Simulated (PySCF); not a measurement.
# Run report: Tb⁵³⁺, atomic calculation

- system: Tb⁵³⁺, configuration 1s2 2s2 2p6 3s2, multiplicity 1.
- method: unrestricted PBE0, even-tempered 17s12p4d4f, spin-free X2C-1e, Gaussian nucleus (PySCF)

**The input**
```python
from pyscf import gto, scf, dft, mp, cc
mol = gto.M(atom="Tb 0 0 0", charge=53, spin=0, symmetry="D2h",
            basis=gto.etbs([(0, 17, 13, 2.5), (1, 12, 17, 2.5), (2, 4, 62, 2.7), (3, 4, 94, 2.7)]),
            nucmod="G")
mf = dft.UKS(mol, xc="PBE0").sfx2c1e()
mf.irrep_nelec = {'Ag': (3, 3), 'B1u': (1, 1), 'B2u': (1, 1), 'B3u': (1, 1)}
mf.kernel()
```

The script is an equivalent of what the driver set up; the driver started from orbitals of its own, so the log can be shorter than this script's would be, and it computed the properties (radii, ⟨L²⟩, response) afterwards. It held the occupations shell by shell, which the script's counts by irreducible representation don't always enforce.

**Output (extracts)**
```
damping factor = 0
level_shift factor = 0
DIIS = <class 'pyscf.scf.diis.CDIIS'>
diis_start_cycle = 1
diis_space = 10
diis_damp = 0
SCF conv_tol = 1e-09
SCF conv_tol_grad = None
number electrons alpha = 6  beta = 6
XC functionals = PBE0
    C. Adamo and V. Barone.,  J. Chem. Phys. 110, 6158 (1999)
    M. Ernzerhof and G. E. Scuseria.,  J. Chem. Phys. 110, 5029 (1999)
cycle= 1 E= -8696.14980914112  delta_E= -0.00604  |g|= 0.0117  |ddm|= 0.01
cycle= 2 E= -8696.14980926235  delta_E= -1.21e-07  |g|= 0.000294  |ddm|= 0.000127
cycle= 3 E= -8696.14980926254  delta_E= -1.91e-10  |g|= 1.65e-05  |ddm|= 3.24e-06
converged SCF energy = -8696.14980926254  <S^2> = 4.4408921e-15  2S+1 = 1
```

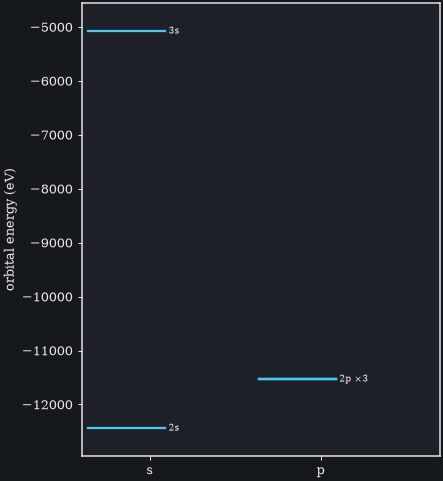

Fig. 1: Orbital energies of the mean field, from the top down to −12.44 keV, by angular momentum; ×n counts the orbitals under one label. The highest filled orbital is 3s at −5076 eV, the lowest empty one p at −4784 eV.

**Key numbers**

| quantity | value |
| --- | --- |
| outcome | converged |
| total energy | −8696.1498 hartree |
| SCF iterations | 3 |
| hardware | 1 CPU thread, shared host |
| CPU time | 0.82 s (integrals apart) |
